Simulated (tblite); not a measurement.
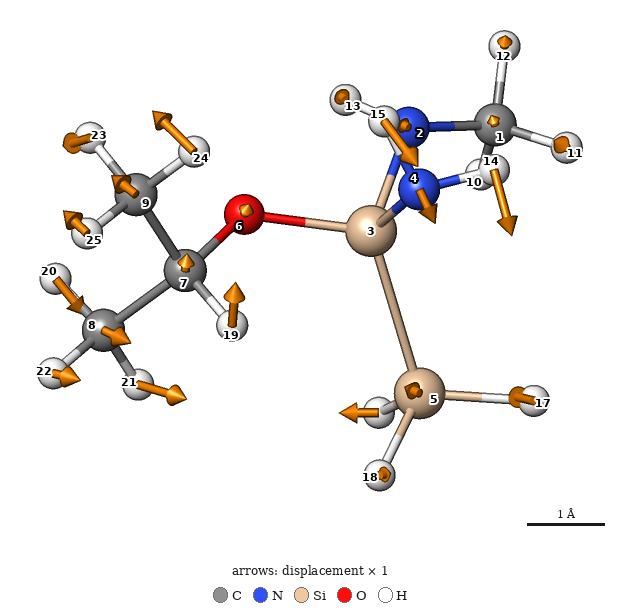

This is a relaxation of C$_{4}$H$_{16}$N$_{2}$OSi$_{2}$. The starting structure is drawn; orange arrows show the displacements, at their true length. The two geometries are superimposed by the best rigid fit.

Style: ball-and-stick. Shown at a tilt.

Computed with tblite, GFN2-xTB geometry optimisation, gas phase. 

Q: Which element moves most?

A: Hydrogen: up to 0.92 Å, against 0.50 Å for nitrogen.

Q: Describe the change and its energy.

A: The energy falls by 67.7 kJ/mol in 245 geometry steps. The atom that moves furthest after the best rigid fit is an H atom (0.92 Å). Largest moves by element: H 0.92 Å, N 0.50 Å, C 0.50 Å, Si 0.29 Å, O 0.21 Å. Near-neighbour distances that change, for instance: N–Si 1.690 → 1.737 Å, O–Si 1.668 → 1.626 Å, C–N 1.466 → 1.439 Å, C–O 1.423 → 1.400 Å. Among the angles between lasting bonds that change: N–Si–N 96.0° → 113.2°, Si–N–H 106.1° → 119.3°, N–Si–Si 117.9° → 105.2°. Among other motions, groups turn about C–O by about 30°. Cost: 2.8 s on 1 thread of Arm Neoverse V1, on a shared host.
